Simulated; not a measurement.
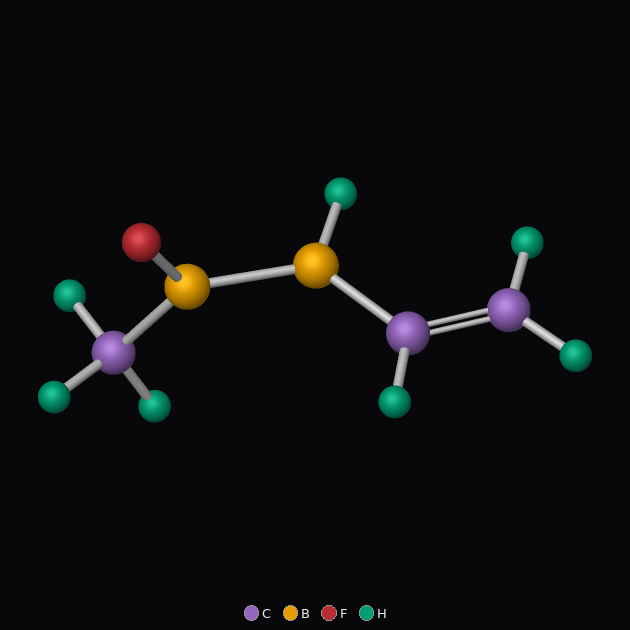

Figure made from data computed with an electronic-structure code.

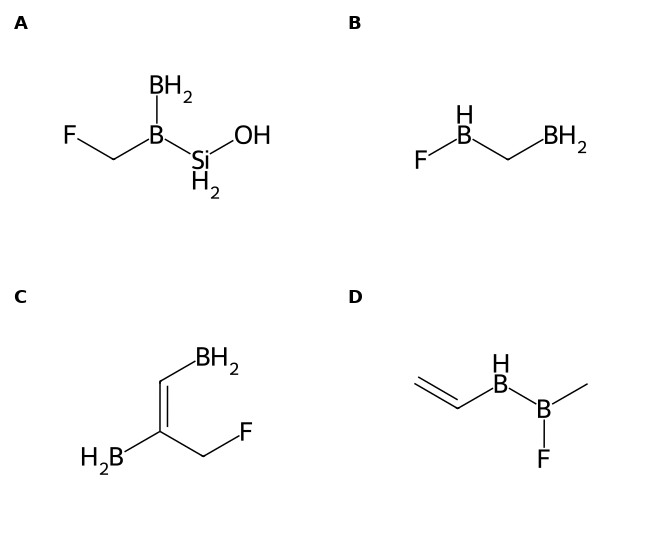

### Which structural formula matches the 3D model?

D, `C=CBB(C)F`.

Timing: 4 timed runs behind this (inputs of 9 to 13 atoms) took 3.5 to 36 s of wall time each, on 2 to 4 threads of Arm Neoverse V1 or Arm Neoverse V2. The hosts were shared with other jobs. The program was a development build.
